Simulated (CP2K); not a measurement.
# Formamide monohydrate: bond lengths and angles

Formamide monohydrate (CH₅NO₂), its geometry optimised with PBE in CP2K. Hydrogen atoms carry no label.

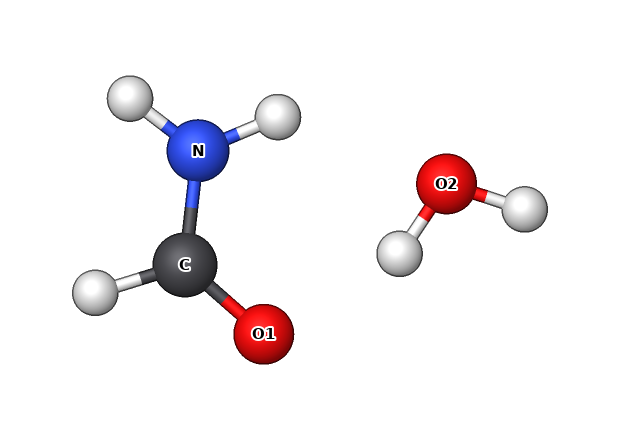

All atoms other than hydrogen lie in one plane, to within 0.01 Å. Among the bonds without hydrogen the shortest is a C–O bond with 1.237 Å, the longest an N–C bond with 1.353 Å.

```
bond  length (Å)
 N–C       1.353
C–O1       1.237
```

| angle | degrees |
| --- | --- |
| N–C–O1 | 124.7 |

Measured cost: 1.8 min on 2 threads of Arm Neoverse V1, shared host (CP2K, relaxation, PBE, CH5NO2, 9 atoms, basis TZV2P-MOLOPT).
